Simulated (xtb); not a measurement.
## Si2NH5OF2: single-point calculation

Si2NH5OF2, computed with PTB, in an applied electric field (xtb 6.7.1 later snapshot).

The geometry was optimised with GFN2-xTB.

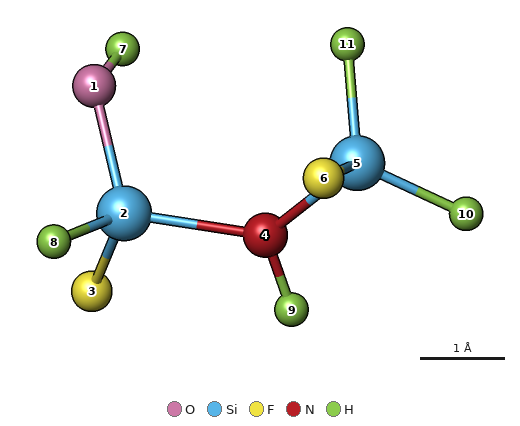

The input geometry (ball-and-stick view, seen at a tilt; atoms are numbered from 1 in the order of the input). Bond lengths as drawn: F–Si 1.61 Å, H–N 1.01 Å, H–O 0.95 Å, H–Si 1.44 to 1.45 Å, N–Si 1.72 to 1.73 Å and O–Si 1.61 Å.

### Input (coord)
```
$coord
     -3.714653540438      1.688697059488     -0.078366942388  o
     -2.068872161240     -0.377907430403     -1.582740115680  si
     -2.140700651237      0.230943429691     -4.569641228264  f
      1.113124276450     -0.188330105580     -0.893254641849  n
      2.498350217584     -0.201312524056      2.050239461651  si
      1.900006234744     -2.833474248525      3.457801965579  f
     -3.402244017515      3.458652342335     -0.227012799351  h
     -3.342245213058     -2.742124887661     -1.132399482921  h
      2.257240061343     -0.567579241531     -2.365370190194  h
      5.218629871244     -0.122303074786      1.702832210900  h
      1.351229768152      1.705950259006      3.653237441388  h
$end
```

Run on 1 thread of Arm Neoverse V1, 24 GiB of memory available, shared host.

Command:
```bash
xtb coord --sp --efield 0.01,0.0,0.0 -c 0 --ptb > coord.out 2> xtb.err
```

### The program's output
```
* xtb version 6.7.1
   ID    Z sym.   atoms
    1    8 o      1
    2   14 si     2, 5
    3    9 f      3, 6
    4    7 n      4
    5    1 h      7-11

           -------------------------------------------------
          |                Calculation Setup                |
           -------------------------------------------------

          program call               : xtb coord --sp --efield 0.01,0.0,0.0 -c 0 --ptb
          coordinate file            : coord
          omp threads                :                     1

   --------------------------------------
   --- external electric field / a.u. ---
   x =   0.0100 y =   0.0000 z =   0.0000
   --------------------------------------

           -------------------------------------------------
          |                      P T B                      |
           -------------------------------------------------

                              @@@ @

          ...................................................
          :                      SETUP                      :
          :.................................................:
          :  # atomic orbitals                 103          :
          :  # shells                           45          :
          :  # electrons                        38          :
          :  # open shells                       0          :
          :  max. iterations                     2          :
          :  Hamiltonian                       PTB          :
          :  PC potential                    false          :
          :  electronic temp.          300.0000000     K    :
          :  -> integral cutoff          0.2500000E+02      :
          :  verbosity level                     2          :
          ...................................................

          --- Calculation progress: ---
              1st iteration...
              2nd iteration...
          --- Two-step SCF done. ---

           -------------------------------------------------
          |                Property Printout                |
           -------------------------------------------------

    * Orbital Energies and Occupations

         #    Occupation            Energy/Eh            Energy/eV
      -------------------------------------------------------------
         1        2.0000           -1.3452308             -36.6056
       ...           ...                  ...                  ...
         7        2.0000           -0.6467219             -17.5982
         8        2.0000           -0.6101679             -16.6035
         9        2.0000           -0.6009959             -16.3539
        10        2.0000           -0.5820100             -15.8373
        11        2.0000           -0.5665322             -15.4161
        12        2.0000           -0.5570864             -15.1591
        13        2.0000           -0.5450489             -14.8315
        14        2.0000           -0.5257078             -14.3052
        15        2.0000           -0.5053808             -13.7521
        16        2.0000           -0.4755905             -12.9415
        17        2.0000           -0.4357923             -11.8585
        18        2.0000           -0.3822827             -10.4024
        19        2.0000           -0.3644536              -9.9173 (HOMO)
        20                          0.1212500               3.2994 (LUMO)
        21                          0.1492218               4.0605
        22                          0.1823648               4.9624
        23                          0.2254770               6.1355
        24                          0.2596157               7.0645
        25                          0.2796697               7.6102
        26                          0.2968214               8.0769
        27                          0.3188846               8.6773
        28                          0.3504274               9.5356
        29                          0.3630619               9.8794
        30                          0.3943216              10.7300
       ...                                ...                  ...
       103                        151.3708920            4119.0116
      -------------------------------------------------------------
                  HL-Gap            0.4857036 Eh           13.2167 eV
             Fermi-level            0.0000000 Eh            0.0000 eV

    * Atomic partial charges (q)     Shell populations (p)
    ------------------------------------------------------------------------------------
      #  sym   q                     1          2          3          4          5
    ------------------------------------------------------------------------------------
      1  o    -0.30300               1.08384    0.37017    3.51194    1.31045    0.02659
      2  si    0.82381               0.53210    0.12960    1.38507    0.29978    0.82964
      3  f    -0.34057               1.33434    0.48299    3.97136    1.53870    0.01319
      4  n    -0.39930               0.80232    0.34818    2.88417    1.32268    0.04195
      5  si    0.72386               0.58861    0.15965    1.54509    0.35513    0.62765
      6  f    -0.36083               1.33111    0.48455    3.98063    1.54990    0.01464
      7  h     0.04969               0.54529    0.08425    0.32077
      8  h    -0.06916               0.77990    0.23551    0.05374
      9  h     0.01632               0.60010    0.11188    0.27170
     10  h    -0.06151               0.77326    0.23195    0.05630
     11  h    -0.07932               0.78549    0.23823    0.05559
    ------------------------------------------------------------------------------------
      total:   0.00000

Wiberg/Mayer (AO) data.
largest (>0.10) Wiberg bond orders for each atom

 ---------------------------------------------------------------------------
     #   Z sym  total        # sym  WBO       # sym  WBO       # sym  WBO
 ---------------------------------------------------------------------------
     1   8      2.079 --     7      1.050     2      1.011
     2  14      3.926 --     4      1.015     1      1.011     3      0.954
                             8      0.912
     3   9      0.997 --     2      0.954
     4   7      3.109 --     9      1.085     2      1.015     5      0.969
     5  14      3.797 --     4      0.969    11      0.943    10      0.940
                             6      0.936
     6   9      1.017 --     5      0.936
     7   1      1.118 --     1      1.050
     8   1      1.043 --     2      0.912
     9   1      1.160 --     4      1.085
    10   1      1.024 --     5      0.940
    11   1      1.039 --     5      0.943
 ---------------------------------------------------------------------------

Topologies differ in total number of bonds
Writing topology from bond orders to xtbtopo.mol

 --------------------------------------
    Molecular dipole moment (a.u.)
    X        Y        Z
 --------------------------------------
    1.0835   0.6724  -0.1528
 --------------------------------------
    Total dipole moment (a.u. / Debye):
    1.2843   3.2644

 --------------------------------------
    Molecular quadrupole tensor: (a.u.)
         X         Y         Z
    X    0.5875
    Y    0.7255    3.7174
    Z   -6.3572    9.1721   -4.3048

------------------------------------------------------------------------
------------------------------------------------------------------------
 total:
 *  cpu-time:     0 d,  0 h,  0 min,  0.020 sec
 * ratio c/w:     1.000 speedup
 SCF:
 *  cpu-time:     0 d,  0 h,  0 min,  0.018 sec
 * ratio c/w:     1.000 speedup
```

### Standard error
```
normal termination of xtb
```

### Key numbers

| quantity | value |
| --- | --- |
| outcome | converged |
| electrons treated | 38 |
| HOMO | −9.92 eV |
| LUMO | 3.30 eV |
| dipole moment | 3.26 D |
| peak memory | 0.072 GiB |
